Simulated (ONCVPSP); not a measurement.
# Run report: N, pseudopotential generation

System: nitrogen (N, Z = 7), core [He], reference valence 2s2 2p3, valence charge 5.
Method: ONCV potential, LDA (Perdew-Wang 92), non-relativistic, made with ONCVPSP 4.0.1.

The input:
```
# ATOM AND REFERENCE CONFIGURATION
# atsym  z   nc   nv     iexc    psfile
  N 7.00    1    2  -001012      upf
#
#   n    l    f
    1    0    2.00
    2    0    2.00
    2    1    3.00
#
# PSEUDOPOTENTIAL AND OPTIMIZATION
# lmax
    2
#
#   l,   rc,      ep,       ncon, nbas, qcut
    0    0.85    0.00    4    8    7.10
    1    2.30    0.00    3    6    5.90
    2    2.15    0.41    4    8    4.70
#
# LOCAL POTENTIAL
# lloc, lpopt,  rc(5),   dvloc0
    4    5    0.65   -1.00
#
# VANDERBILT-KLEINMAN-BYLANDER PROJECTORs
# l, nproj, debl
    0    2    0.70
    1    2    0.80
    2    2    1.60
#
# MODEL CORE CHARGE
# icmod, fcfact, rcfact
    1    0.30    0.00
#
# LOG DERIVATIVE ANALYSIS
# epsh1, epsh2, depsh
   -2.00    5.00    0.02
#
# OUTPUT GRID
# rlmax, drl
    6.00    0.01
#
# TEST CONFIGURATIONS
# ncnf
    4
# nvcnf
#   n    l    f
    2
    2    0    2.00
    2    1    2.00
#
    2
    2    0    2.00
    2    1    1.00
#
    2
    2    0    2.00
    2    1    0.00
#
    2
    2    0    1.00
    2    1    0.00
#
```

The log's header says scalar-relativistic, as this program prints it for non-relativistic runs too.

Launched with:
```bash
oncvpspnr.x < N.dat > N.out
```

The program's output (extracts):
```
ONCVPSP  (Optimized Norm-Conservinng Vanderbilt PSeudopotential)
scalar-relativistic version 4.0.1

#   n    l    f        energy (Ha)
    1    0    2.00    -1.4011373E+01
    2    0    2.00    -6.7604867E-01
    2    1    3.00    -2.6621445E-01

Reference configufation results
  iterations    22
  all-electron total energy (Ha)   -5.40231452D+01

Begin loop to  construct optimized pseudo wave functions
and semi-local pseudopoentials for all angular momenta

   Wellstate for l =  0  n =  3
     eigenvalue =   0.0240
     asymptotic potential =   0.5240
     half-point radius = 15.9708

Calculating optimized projector #   1

 for l=   0

    Fraction of norm inside rc  0.212416
    Optimizing pswf for qcut=   7.12 a_B^-1,  ecut=  25.34 Ha
    Residual kinetic energy error=  2.21D-03 Ha

    Energy error per electron        Cutoff
         Ha          eV             Ha
         0.01000     0.27211       18.64
         0.00100     0.02721       30.62
         0.00010     0.00272      174.91
         0.00001     0.00027      231.82

Calculating optimized projector #   2

 for l=   0

    Fraction of norm inside rc  0.012990
    Optimizing pswf for qcut=   7.12 a_B^-1,  ecut=  25.34 Ha
    Residual kinetic energy error=  1.75D-04 Ha

    Energy error per electron        Cutoff
         Ha          eV             Ha
         0.01000     0.27211        2.26
         0.00100     0.02721       17.33
         0.00010     0.00272       29.15
         0.00001     0.00027      208.97

   Wellstate for l =  1  n =  3
     eigenvalue =   0.5338
     asymptotic potential =   1.0338
     half-point radius =  3.7537

Calculating optimized projector #   1

 for l=   1

    Fraction of norm inside rc  0.852366
    Optimizing pswf for qcut=   5.89 a_B^-1,  ecut=  17.36 Ha
    Residual kinetic energy error=  1.95D-06 Ha

    Energy error per electron        Cutoff
         Ha          eV             Ha
         0.01000     0.27211        9.40
         0.00100     0.02721       12.11
         0.00010     0.00272       14.10
         0.00001     0.00027       16.25

Calculating optimized projector #   2

 for l=   1

    Fraction of norm inside rc  0.243865
    Optimizing pswf for qcut=   5.89 a_B^-1,  ecut=  17.36 Ha
    Residual kinetic energy error=  8.06D-06 Ha

    Energy error per electron        Cutoff
         Ha          eV             Ha
         0.01000     0.27211       10.19
         0.00100     0.02721       12.91
         0.00010     0.00272       15.30
         0.00001     0.00027       17.44

   Wellstate for l =  2  n =  3
     eigenvalue =   0.4100
     asymptotic potential =   0.9100
     half-point radius =  5.0392

   Wellstate for l =  2  n =  4
     eigenvalue =   2.0100
     asymptotic potential =   2.5100
     half-point radius =  3.3541

Calculating optimized projector #   1

 for l=   2

    Fraction of norm inside rc  0.108107
    Optimizing pswf for qcut=   4.70 a_B^-1,  ecut=  11.05 Ha
    Residual kinetic energy error=  1.33D-05 Ha

    Energy error per electron        Cutoff
         Ha          eV             Ha
         0.01000     0.27211        2.20
         0.00100     0.02721        5.55
         0.00010     0.00272        8.59
         0.00001     0.00027       11.90

Calculating optimized projector #   2

 for l=   2

    Fraction of norm inside rc  0.384649
    Optimizing pswf for qcut=   4.70 a_B^-1,  ecut=  11.05 Ha
    Residual kinetic energy error=  2.68D-03 Ha

    Energy error per electron        Cutoff
         Ha          eV             Ha
         0.01000     0.27211        8.47
         0.00100     0.02721       12.55
         0.00010     0.00272       32.79
         0.00001     0.00027       60.62

Construct Vanderbilt / Kleinmman-Bylander projectors

B matrix Hermiticity error, ll=   0
   1   2    5.7629E-09

  Orthonormal projector coefficients  7.8968E+01  8.2015E+00

B matrix Hermiticity error, ll=   1
   1   2   -3.3403E-09

  Orthonormal projector coefficients -4.6853E+00 -9.5692E-01

B matrix Hermiticity error, ll=   2
   1   2   -3.9221E-09

  Orthonormal projector coefficients -1.4009E+01 -1.3247E+00

Model core correction analysis
  based on d2Exc/dn_idn_j

d2excae - all-electron derivatives

   -4.896274D-02   -4.211427D-02
   -4.211637D-02   -3.905869D-02

d2excps - pseudofunction derivatives with no core correction

   -5.085652D-02   -4.452968D-02
   -4.453159D-02   -4.003167D-02

rms 2nd derivative error    2.012501E-03

Polynomial model core charge

d2excps - pseudofunction derivatives with core correction

   -4.837648D-02   -4.305595D-02
   -4.305731D-02   -3.910680D-02

rms 2nd derivative error    7.276923E-04

Pseudoatom total energy   -9.413383

Diagnostic tests using Vanderbilt-Kleinman-Bylander pseudopotentials
  1 or more projectors used as specified by nproj input data

   l    rcore       rmatch      e in        delta e   norm test  slope test

   0   0.8532584   0.8791652  -0.6760487   0.0000000   1.0000000   1.0000000
   0   0.8532584   0.8791652   0.0239513   0.0000001   0.9999999   0.9999999

   1   2.3032729   2.3732052  -0.2662144  -0.0000047   0.9999861   0.9999745
   1   2.3032729   2.3732052   0.5337855  -0.0000181   1.0000212   1.0000212

   2   2.1565901   2.2220689   0.4100000  -0.0000000   1.0000000   1.0000000
   2   2.1565901   2.2220689   2.0100000   0.0000000   1.0000000   1.0000000

 Testing for bound ghosts
   n   l    E NL Schr. Eq   E Basis Diag.   E Cutoff

   1   0       -0.676049       -0.569254    357.21

   2   1       -0.266219       -0.265701     29.16

       2                       -2.112484     73.44  WARNING - GHOST(-)

 Testing for highly-localized positive-energy ghosts
       l    <radius>/rc     E Basis Diag.   E Cutoff

       0        0.571241      348.681336    357.21  WARNING - GHOST(+)

Test configuration 0

   n   l     f        eae           eps        diff
   1   0  2.0000  -14.01137310
   2   0  2.0000   -0.67604867   -0.67604866    7.04D-09
   2   1  3.0000   -0.26621445   -0.26621919   -4.75D-06

    Total energies and differences
      AE_ref= -5.40231452D+01  AE_tst= -5.40231452D+01  dif=  0.00D+00
      PS_ref= -9.41338268D+00  PS_tst= -9.41338268D+00  dif= -1.78D-15
      PSP excitation error=  1.78D-15

Test configuration 1

   n   l     f        eae           eps        diff
   1   0  2.0000  -14.63441645
   2   0  2.0000   -1.18416745   -1.17961471    4.55D-03
   2   1  2.0000   -0.76521663   -0.75221533    1.30D-02

    Total energies and differences
      AE_ref= -5.40231452D+01  AE_tst= -5.35183365D+01  dif=  5.05D-01
      PS_ref= -9.41338268D+00  PS_tst= -8.91340888D+00  dif=  5.00D-01
      PSP excitation error=  4.83D-03

Test configuration 2

   n   l     f        eae           eps        diff
   1   0  2.0000  -15.44895947
   2   0  2.0000   -1.79562554   -1.77180405    2.38D-02
   2   1  1.0000   -1.38260741   -1.33104435    5.16D-02

    Total energies and differences
      AE_ref= -5.40231452D+01  AE_tst= -5.24534325D+01  dif=  1.57D+00
      PS_ref= -9.41338268D+00  PS_tst= -7.87824938D+00  dif=  1.54D+00
      PSP excitation error=  3.46D-02

Test configuration 3

   n   l     f        eae           eps        diff
   1   0  2.0000  -16.43821441
   2   0  2.0000   -2.48979826   -2.42682667    6.30D-02

    Total energies and differences
      AE_ref= -5.40231452D+01  AE_tst= -5.07198897D+01  dif=  3.30D+00
      PS_ref= -9.41338268D+00  PS_tst= -6.22916581D+00  dif=  3.18D+00
      PSP excitation error=  1.19D-01

Test configuration 4

psatom: WARNING lschvkbb convergence error n,l,iter=   2   1   4
ea(ii),et,emin,emax -2.893105E-01 -3.182416E-01 -3.182416E-01 -3.182416E-01
run_config: WARNING for fully non-local PS atom, stg. 1
 WARNING no output for configuration 5
```

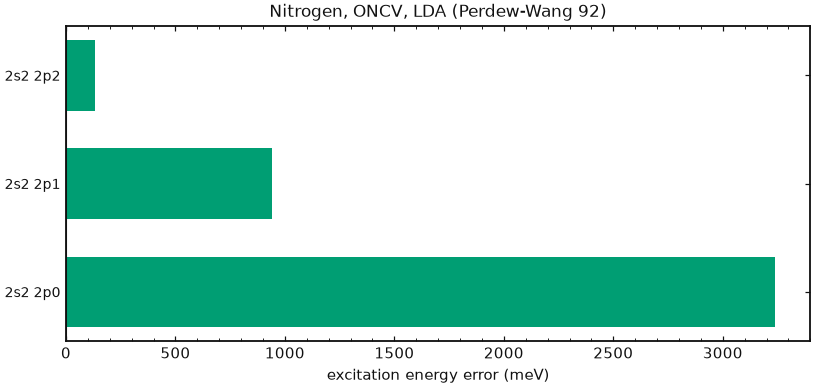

**Figure 1.** Errors, all-electron minus pseudo, of the energies of valence configurations relative to the unpolarised reference 2s2 2p3. Not all tests gave a result: 1 of 4 tests not solved.

- Worst configuration: 2s2 2p0 (charge +3): the error is +3238 meV on an all-electron energy of +89.89 eV relative to the reference, or 3.6 %.
- Errors in meV: 2s2 2p2: +131; 2s2 2p1: +942; 2s2 2p0: +3238. The potential isn't sound: its ghost test gives GHOST(-) flagged for d at -57.5 eV; no localised positive-energy state flagged (flags above 300 eV left out).

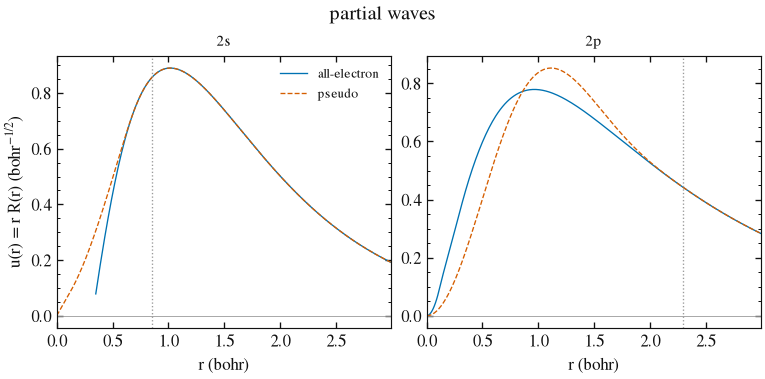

**Figure 2.** All-electron valence functions (solid) with their pseudo partners (dashed). Dotted lines mark the matching radii. The innermost oscillations of some all-electron curves aren't drawn. Pseudo-waves: 2s has no node; 2p has no node.

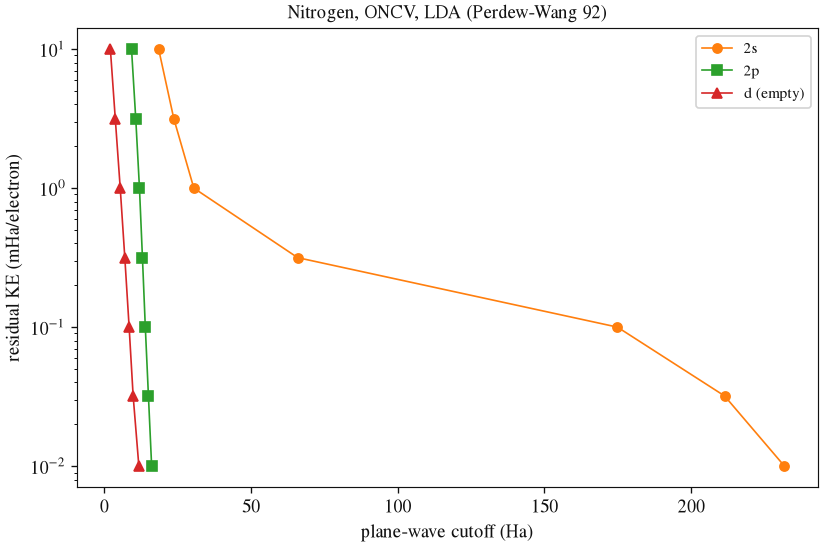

**Figure 3.** Residual kinetic energy of the pseudo-waves (the first of each channel, and further valence shells) beyond the plane-wave cutoff, as the generator prints it.

- Cutoffs for the occupied states: 31 Ha for 1 mHa and 175 Ha for 0.1 mHa per electron. The first is set by 2s.
- Hardest wave at 1 mHa per electron: 2s, with rc = 0.85 bohr and qcut = 7.1 1/bohr. The optimisation minimises, but can't always remove, the kinetic energy above qcut²/2 = 25.2 Ha, and a larger rc would as a rule soften the wave at some cost in transferability.
- Cutoffs for 1 mHa per electron: 2s: 31 Ha; 2p: 12 Ha; d (empty): 5.6 Ha.

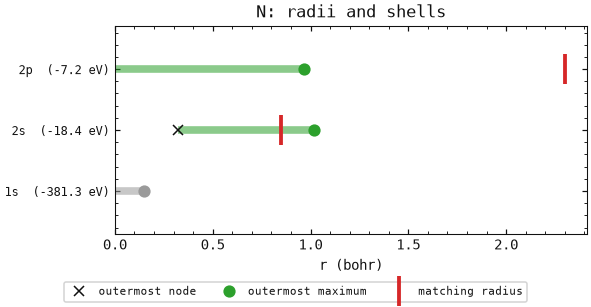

**Figure 4.** Outer shells of the all-electron reference atom: each bar runs from the outermost node (or the nucleus) to the outermost maximum of u(r); the tick is the radius chosen for the pseudo-wave. Shells without a tick have no pseudo-wave of their own. Levels, nodes and maxima are from ld1.x, non-relativistic.

- Radii against the shells: 2s: 0.85 bohr, between node and maximum; 2p: 2.30 bohr, outside the maximum.

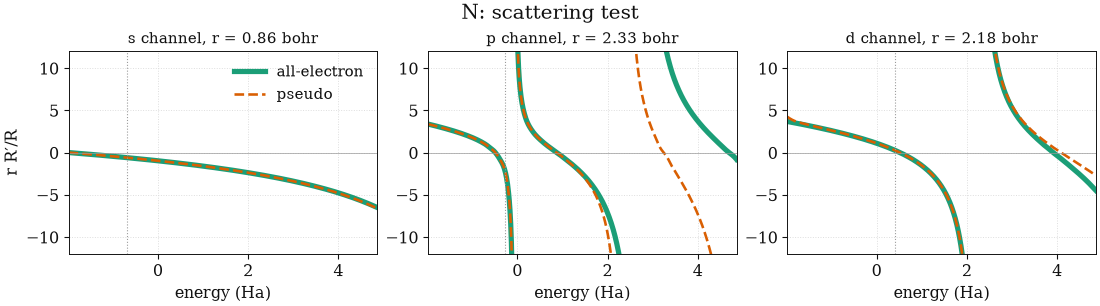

**Figure 5.** Logarithmic derivatives r R′/R at the test radius against energy, all-electron atom (solid) and pseudo-atom (dashed). Here R(r) is the radial function. The dotted line marks the reference energy of the channel. Not drawn: f: not judged.

- Poles, where the radial function vanishes at the test radius: s: all-electron at no energy in the range, pseudo at no energy in the range; p: all-electron at -0.1 and 2.8 Ha, pseudo at -0.1 and 2.4 Ha; d: all-electron at 2.2 Ha, pseudo at 2.2 Ha.
- Zeros of the logarithmic derivative: s: all-electron -1.9 Ha, pseudo -1.9 Ha; p: all-electron -0.5, 0.9 and 4.7 Ha, pseudo -0.5, 0.9 and 3.3 Ha; d: all-electron 0.5 and 3.9 Ha, pseudo 0.5 and 4.1 Ha.

Key numbers:

- outcome: generated, with a ghost state
- cutoffs needed: 31 Ha and 175 Ha (the cutoffs at which the residual kinetic energy of the hardest occupied pseudo-wave falls to 1 and 0.1 mHa per electron)
- ghost test: GHOST(-) flagged for d at -57.5 eV; no localised positive-energy state flagged (flags above 300 eV left out)
- configuration tests: 1 of 4 tests not solved
- rms error of d²Exc/dni dnj: 2.01 mHa without and 0.73 mHa with the model core
- largest excitation error among the tests solved: +3238 meV (all-electron minus pseudo) for 2s2 2p0
- range over which the phases arctan(r R′/R) at the test radius agree within 0.05 rad (a looser test near the poles than one of phase shifts): s: over the whole range computed; p: up to about 2.3 Ha; d: up to about 3.4 Ha; f: not judged, local potential alone
- hardware: 1 CPU thread, shared host
- wall time: 2.9 s

Remarks:

The potential has a bound ghost state, so it can't be used as it stands. An excitation error of 3238 meV in its own tests makes this a poorly transferable potential. Warnings of the program, in the generation or the tests: psatom: WARNING lschvkbb convergence error n,l,iter= 2 1 4.
